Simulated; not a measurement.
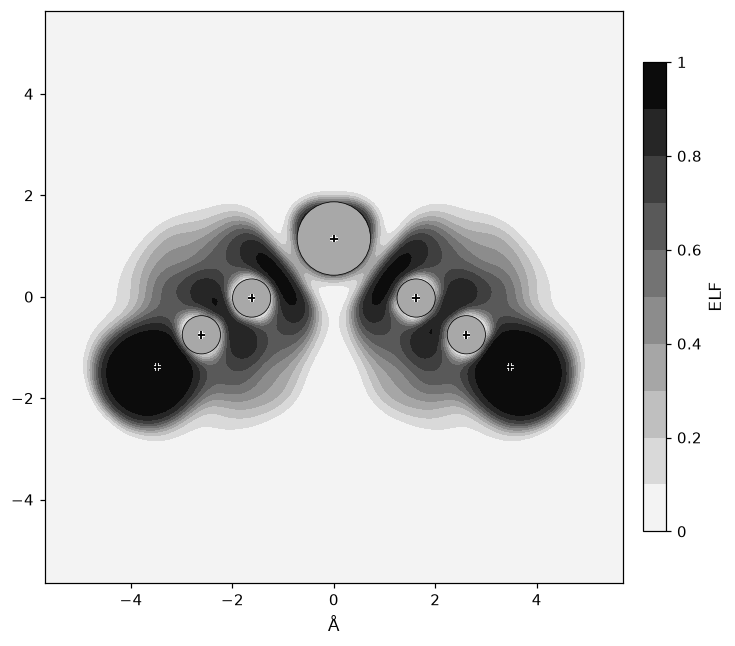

The ELF on a plane through atoms (crosses mark nuclei in the plane; grey discs cover the cores).

These are results of an electronic-structure code, isolated molecule in a Gaussian basis; Kohn-Sham density functional theory, functional PBE0, not measurements.

Candidates:
A. CH₄O₃SW (SMILES C[O][W](=[O])([OH])=[S])
B. BCl₂H₃O₄Si (SMILES O[Si](O)(O)OB(Cl)Cl)
C. C₆H₃FTi (SMILES C#[C][Ti]([F])([C]#C)[C]#C)

Q: Which candidate gave the map?

A: Candidate C: C₆H₃FTi on the plane of atoms C3, Ti8 and C6, which holds C, Ti and H. C–C (1.23 Å): the ELF peaks at about 0.85 between the atoms (a multiple bond). C–Ti (2.00 Å): the ELF peaks at about 0.95 in the valence shell of C, 0.7 Å from its nucleus, and is about 0.50 at the midpoint.

Timing: 3 timed runs behind this (inputs of 10 to 11 atoms) took 8.7 to 14 s of wall time each, on 2 threads of Arm Neoverse V1 or Arm Neoverse V2. The hosts were shared, so the times are rough. The program was a development build.
